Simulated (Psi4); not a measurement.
**A workflow on SiCl3 (SMILES Cl[Si](Cl)Cl)**

Wanted: a series of 8 runs (UTPSSh-D3(BJ)/def2-SVP) of Cl3Si. 

The calculation is run with Psi4 1.11.

**1. The system as given**

SiCl3 has 4 atoms, charge 0, and is taken as a doublet. As SMILES, `Cl[Si](Cl)Cl`. The coordinates come from a PBE0-D4/def2-TZVP relaxation.

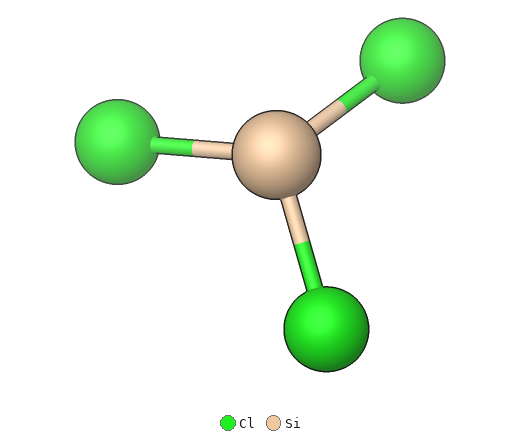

The structure, seen from a chosen angle (chlorine green, silicon light orange).

**2. The energy at UTPSSh-D3(BJ)/def2-SVP (density fitting) (run 1)**

The input, job.inp:

```
memory 1.6 GB

molecule m {
  0 2
  Cl    -1.524800    -0.591600     1.030100
  Si     0.116100     0.389400     0.310600
  Cl     1.694700    -0.903800     0.219000
  Cl    -0.286000     1.105900    -1.559700
  units angstrom
  symmetry c1
}

set {
  basis     def2-SVP
  reference uks
}

energy_value = energy("tpssh-d3(bj)")
print_variables()
```

Started as:

```bash
psi4 -n 1 job.inp job.out
```

job.out:

```text
[...]
  Running in c1 symmetry.
[...]
  Nuclear repulsion =  322.527487108846572
[...]
  Multiplicity = 2
[...]
  Nalpha       = 33
  Nbeta        = 32
[...]
    Number of basis functions: 72
[...]
   @DF-UKS iter   1: -1669.70364664358340    5.09853e-02   3.69455e-03 DIIS/ADIIS
[...]
   @DF-UKS iter   8: -1669.73739348402341   -9.49558e-09   1.75666e-07 DIIS
[...]
   @S^2 Observed:                7.519691388E-01
[...]
    Orbital Energies [Eh]
    ---------------------
    Alpha Occupied:
       1A   -101.373235     2A   -101.373166     3A   -101.373160
       4A    -66.089391     5A     -9.401278     6A     -9.401250
       7A     -9.401246     8A     -7.154802     9A     -7.154789
      10A     -7.154781    11A     -7.147874    12A     -7.147866
      13A     -7.147863    14A     -7.147237    15A     -7.147230
      16A     -7.147219    17A     -5.324656    18A     -3.676441
      19A     -3.675945    20A     -3.675933    21A     -0.854622
      22A     -0.819663    23A     -0.819654    24A     -0.524238
      25A     -0.424041    26A     -0.424027    27A     -0.385298
      28A     -0.351686    29A     -0.351668    30A     -0.331669
      31A     -0.331654    32A     -0.317126    33A     -0.236642
[...]
  @DF-UKS Final Energy: -1669.73739348402341
   => Energetics <=
    Nuclear Repulsion Energy =            322.5274871088465716
    One-Electron Energy =               -2949.3106019371020921
    Two-Electron Energy =                1052.5513356493681840
    DFT Exchange-Correlation Energy =     -95.4982027968684832
    Empirical Dispersion Energy =          -0.0074115082673774
    VV10 Nonlocal Energy =                  0.0000000000000000
    Total Energy =                      -1669.7373934840234142
[...]
 Multipole Moments:
 ------------------------------------------------------------------------------------
     Multipole            Electronic (a.u.)      Nuclear  (a.u.)        Total (a.u.)
 ------------------------------------------------------------------------------------
 L = 1.  Multiply by 2.5417464519 to convert [e a0] to [Debye]
 Dipole X            :         -0.0345169            0.0921694            0.0576526
 Dipole Y            :         -0.1160679            0.3091565            0.1930886
 Dipole Z            :         -0.0925440            0.2465790            0.1540349
 Magnitude           :                                                    0.2536411
[...]
```

Run time: 14 s. Hardware: 1 thread of AMD EPYC 7R43 (Zen 3), shared host; peak memory 0.55 GiB.

**3. The distorted shape: the energy at UTPSSh-D3(BJ)/def2-SVP (density fitting) (run 2)**

The input, cl3si.dat:

```
memory 1.6 GB

molecule {
  0 2
  Cl    -1.585113    -0.484129     0.749564
  Si     0.055787     0.496871     0.030064
  Cl     1.634387    -0.796329    -0.061536
  Cl    -0.286000     1.105900    -1.559700
  units angstrom
  symmetry c1
}

set {
  basis     def2-SVP
  reference uks
}

set reference uhf
set stability_analysis follow
set max_attempts 5
energy("scf")
set reference uks
set stability_analysis none
set guess read
set guess_mix false

energy("tpssh-d3bj")
```

Started as:

```bash
psi4 cl3si.dat cl3si.out -n 1
```

cl3si.out:

```text
[...]
  Running in c1 symmetry.
[...]
  Nuclear repulsion =  340.679725086441408
[...]
  Multiplicity = 2
[...]
  Nalpha       = 33
  Nbeta        = 32
[...]
    Number of basis functions: 72
[...]
   @DF-UHF iter   1: -1666.92213203548545    3.64409e-01   2.97343e-03 DIIS/ADIIS
[...]
   @DF-UKS iter   7: -1669.67589399171970   -7.41124e-09   4.25532e-07 DIIS
[...]
   @S^2 Observed:                7.516425469E-01
[...]
    Orbital Energies [Eh]
    ---------------------
    Alpha Occupied:
       1A   -101.392099     2A   -101.356411     3A   -101.356361
       4A    -66.063481     5A     -9.430944     6A     -9.384773
       7A     -9.384750     8A     -7.182706     9A     -7.176978
      10A     -7.176211    11A     -7.138048    12A     -7.138038
      13A     -7.131449    14A     -7.131440    15A     -7.130828
      16A     -7.130818    17A     -5.308745    18A     -3.661749
      19A     -3.658993    20A     -3.658698    21A     -0.912850
      22A     -0.820733    23A     -0.805658    24A     -0.532449
      25A     -0.438053    26A     -0.437129    27A     -0.419923
      28A     -0.368253    29A     -0.346646    30A     -0.329963
      31A     -0.320949    32A     -0.308241    33A     -0.215500
[...]
  @DF-UKS Final Energy: -1669.67589399171970
   => Energetics <=
    Nuclear Repulsion Energy =            340.6797250864414082
    One-Electron Energy =               -2985.4598838035249173
    Two-Electron Energy =                1070.7300929146726958
    DFT Exchange-Correlation Energy =     -95.6182233991968928
    Empirical Dispersion Energy =          -0.0076047901120721
    VV10 Nonlocal Energy =                  0.0000000000000000
    Total Energy =                      -1669.6758939917197040
[...]
 Multipole Moments:
 ------------------------------------------------------------------------------------
     Multipole            Electronic (a.u.)      Nuclear  (a.u.)        Total (a.u.)
 ------------------------------------------------------------------------------------
 L = 1.  Multiply by 2.5417464519 to convert [e a0] to [Debye]
 Dipole X            :         -0.1342525            0.0801991           -0.0540534
 Dipole Y            :          0.1670553            0.3304863            0.4975416
 Dipole Z            :         -0.5970511            0.1909010           -0.4061500
 Magnitude           :                                                    0.6445365
[...]
```

Run time: 17 s. Hardware: 1 thread of AMD EPYC 7R43 (Zen 3), shared host; peak memory 0.56 GiB.

Runs 3 to 7 aren't shown in full; the table further down has their settings and results.

**4. The distorted shape: the energy at UTPSSh-D3(BJ)/def2-SVP (density fitting) (run 8)**

The input, cl3si.sdf:

```

     RDKit          3D

  4  2  0  0  0  0  0  0  0  0999 V2000
   -0.7206   -2.0246    4.7707 Cl  0  0  0  0  0  0  0  0  0  0  0  0
    0.9203   -1.0436    4.0512 Si  0  0  0  0  0  2  0  0  0  0  0  0
    2.4989   -2.3368    3.9596 Cl  0  0  0  0  0  0  0  0  0  0  0  0
   -0.2860    1.1059   -1.5597 Cl  0  0  0  0  0 15  0  0  0  0  0  0
  2  1  1  0
  3  2  1  0
M  RAD  1   2   3
M  END
$$$$
```

The input, calc.py:

```python
import psi4
from rdkit import Chem

psi4.set_memory('1600 MB')
psi4.set_num_threads(1)
psi4.set_output_file('output.dat', False)

rd = Chem.SDMolSupplier('cl3si.sdf', removeHs=False, sanitize=False)[0]
xyz = rd.GetConformer().GetPositions()
atoms = '\n'.join(f'{a.GetSymbol()} {x:.4f} {y:.4f} {z:.4f}' for a, (x, y, z) in zip(rd.GetAtoms(), xyz))
geom = psi4.geometry('0 2\n' + atoms + '\nsymmetry c1')

psi4.set_options({
    'reference': 'uks',
})

psi4.set_options({'reference': 'uhf', 'stability_analysis': 'follow', 'max_attempts': 5})
psi4.energy('scf/def2-SVP')
psi4.set_options({'reference': 'uks', 'stability_analysis': 'none', 'guess': 'read', 'guess_mix': False})

result = psi4.energy('tpssh-d3(bj)/def2-SVP', molecule=geom)
print('E =', round(result, 9))
```

Started as:

```bash
python calc.py
```

output.dat:

```text
[...]
  Running in c1 symmetry.
[...]
  Nuclear repulsion =  232.948825874027278
[...]
  Multiplicity = 2
[...]
  Nalpha       = 33
  Nbeta        = 32
[...]
    Number of basis functions: 72
[...]
   @DF-UHF iter   1: -1666.63925305853763   -4.39623e-01   5.33649e-03 ADIIS/DIIS
[...]
   @DF-UKS iter  17: -1669.62318878454403   -9.40086e-08   9.86130e-07 DIIS
[...]
   @S^2 Observed:                7.521584721E-01
[...]
    Orbital Energies [Eh]
    ---------------------
    Alpha Occupied:
       1A   -101.382988     2A   -101.369439     3A   -101.369410
       4A    -66.052348     5A     -9.406862     6A     -9.398333
       7A     -9.398323     8A     -7.173019     9A     -7.149918
      10A     -7.149910    11A     -7.149425    12A     -7.149417
      13A     -7.146268    14A     -7.146261    15A     -7.144252
      16A     -7.144239    17A     -5.290230    18A     -3.643078
      19A     -3.641256    20A     -3.637397    21A     -0.839067
      22A     -0.815460    23A     -0.803082    24A     -0.500888
      25A     -0.410542    26A     -0.377389    27A     -0.365187
      28A     -0.365131    29A     -0.337052    30A     -0.323875
      31A     -0.319363    32A     -0.319237    33A     -0.253037
[...]
  @DF-UKS Final Energy: -1669.62318878454403
   => Energetics <=
    Nuclear Repulsion Energy =            232.9488258740272784
    One-Electron Energy =               -2770.7859078237615904
    Two-Electron Energy =                 963.6120404748562578
    DFT Exchange-Correlation Energy =     -95.3939392975223655
    Empirical Dispersion Energy =          -0.0042080121434012
    VV10 Nonlocal Energy =                  0.0000000000000000
    Total Energy =                      -1669.6231887845440269
[...]
 Multipole Moments:
 ------------------------------------------------------------------------------------
     Multipole            Electronic (a.u.)      Nuclear  (a.u.)        Total (a.u.)
 ------------------------------------------------------------------------------------
 L = 1.  Multiply by 2.5417464519 to convert [e a0] to [Debye]
 Dipole X            :         -0.1999785            0.2517789            0.0518004
 Dipole Y            :         -0.0377238            0.0247492           -0.0129746
 Dipole Z            :         -0.7782292            0.9889754            0.2107462
 Magnitude           :                                                    0.2174065
[...]
```

Standard output:

```text
E = -1669.623188785
```

Wall time 25 s (1 thread of AMD EPYC 7R43 (Zen 3), shared host); peak memory 0.51 GiB.

**5. Overview of the runs**

| run | start | partner | energy (Eh) | dipole moment (D) | HOMO energy (eV) | LUMO energy (eV) | wall time |
| --- | --- | --- | --- | --- | --- | --- | --- |
| 1 | – | base | -1669.737393 | 0.64 | -6.44 | -3.82 | 14 s |
| 2 | stable UHF solution | Si2–Cl4 1.74 Å | -1669.675894 | 1.64 | -5.86 | -3.16 | 17 s |
| 3 | stable UHF solution | Si2–Cl4 2.35 Å | -1669.721620 | 1.83 | -6.91 | -4.48 | 17 s |
| 4 | stable UHF solution | Si2–Cl4 2.66 Å | -1669.691537 | 3.00 | -7.22 | -5.07 | 17 s |
| 5 | stable UHF solution | Si2–Cl4 3.06 Å | -1669.659190 | 3.52 | -7.15 | -5.57 | 19 s |
| 6 | stable UHF solution | Si2–Cl4 3.68 Å | -1669.635905 | 2.75 | -7.31 | -5.99 | 20 s |
| 7 | stable UHF solution | Si2–Cl4 4.49 Å | -1669.626501 | 1.57 | -7.06 | -6.34 | 90 s |
| 8 | stable UHF solution | Si2–Cl4 6.13 Å | -1669.623189 | 0.55 | -6.84 | -6.59 | 25 s |

**6. Summary of results**

```
                                                           quantity           value
                               distorted shape, run 8: total energy  -1669.62319 Eh
                              distorted shape, run 8: dipole moment          0.55 D
         distorted shape, run 8: HOMO energy (highest over α and β)        -6.84 eV
          distorted shape, run 8: LUMO energy (lowest over α and β)        -6.59 eV
                          distorted shape, run 8: dispersion energy   -11.05 kJ/mol
                                       distorted shape, run 8: ⟨S²⟩           0.752
energy change with the Si2–Cl4 bond stretched from 2.043 to 4.494 Å        3.018 eV
energy change with the Si2–Cl4 bond stretched from 2.043 to 2.656 Å        1.248 eV
energy change with the Si2–Cl4 bond shortened from 2.043 to 1.736 Å        1.673 eV
energy change with the Si2–Cl4 bond stretched from 2.043 to 6.128 Å        3.108 eV
energy change with the Si2–Cl4 bond stretched from 2.043 to 3.677 Å        2.762 eV
energy change with the Si2–Cl4 bond stretched from 2.043 to 3.064 Å        2.128 eV
energy change with the Si2–Cl4 bond stretched from 2.043 to 2.349 Å        0.429 eV
```

In words: With the Si2–Cl4 bond stretched from 2.043 to 4.494 Å the energy rises by 3.02 eV (70 kcal/mol). The first shape isn't relaxed at this level, so the change isn't measured from a minimum. With the Si2–Cl4 bond stretched from 2.043 to 2.656 Å the energy rises by 1.25 eV (120 kJ/mol). With the Si2–Cl4 bond shortened from 2.043 to 1.736 Å the energy rises by 1.67 eV (39 kcal/mol). With the Si2–Cl4 bond stretched from 2.043 to 6.128 Å the energy rises by 3.11 eV (72 kcal/mol). With the Si2–Cl4 bond stretched from 2.043 to 3.677 Å the energy rises by 2.76 eV (64 kcal/mol). With the Si2–Cl4 bond stretched from 2.043 to 3.064 Å the energy rises by 2.13 eV (205 kJ/mol). The lowest energy is that of run 1; the highest lies 3.108 eV above it. All runs together took 3.7 min, the longest 90 s.
